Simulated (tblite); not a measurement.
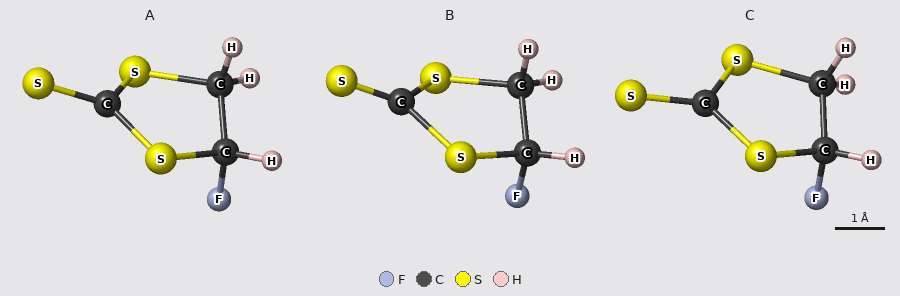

3 geometries from one relaxation of C3H3FS3, in shuffled order. Style: ball-and-stick. Shown at a tilt.

These are results of GFN2-xTB geometry optimisation, gas phase (tblite), not measurements. 

> Order the frames from highest to lowest energy.

B, A, C. They are steps 0, 10, 46, at +1.259 eV, +0.073 eV relative to the last. An S atom moves most after the best rigid fit: 0.42 Å. By element the largest moves are S 0.42 Å, H 0.40 Å, F 0.14 Å, C 0.09 Å. Near-neighbour distances that change, for instance: C–S 1.432 → 1.621 Å, C–S 1.814 → 1.761 Å, C–S 1.794 → 1.747 Å, C–F 1.385 → 1.364 Å. Bond angles that change, for instance: S–C–S 103.9° → 114.4°, F–C–H 114.0° → 107.0°, S–C–S 128.9° → 123.1°. Groups turn about C–S by about 25°, C–S by about 20°. After 46 geometry steps the energy has fallen by 1.259 eV. The run took 0.24 s on 1 thread of Arm Neoverse V2 (shared host).
